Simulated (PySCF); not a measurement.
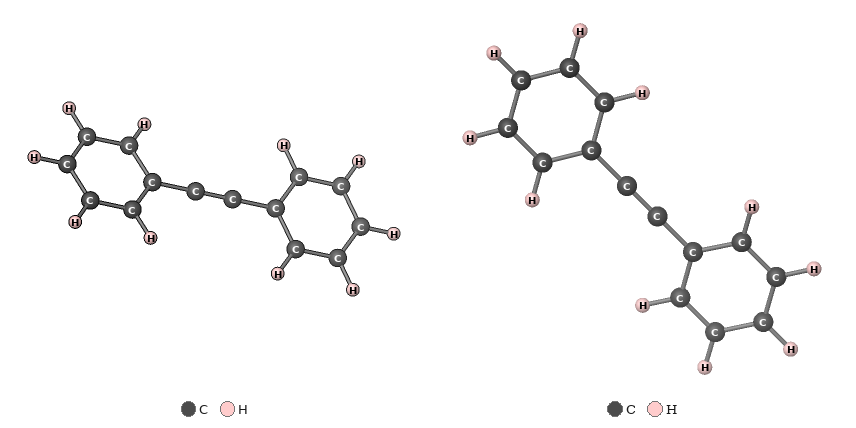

Both panels show the same species.

The geometry was computed by an optimisation with PBE0-D3(BJ)/def2-SVP. No frequency run is at hand to confirm it as a minimum.

Question: Count the atoms of each element.

Answer: C14H10, 24 atoms: 14 carbon and 10 hydrogen.

Question: Name functional groups in it.

Answer: Among them: alkyne.

Question: How many sets of symmetry-equivalent atoms are there?

Answer: 8: 2 C, 2 C, 4 C, 4 C, 2 C, 4 H, 4 H, 2 H.

Cost: the PBE0-D3(BJ)/def2-SVP geometry optimisation behind this (24 atoms in its input) took 3.2 min (wall time) on 2 threads of Intel Xeon Platinum 8259CL, with a peak memory of 1.5 GiB. The host was shared with other jobs.
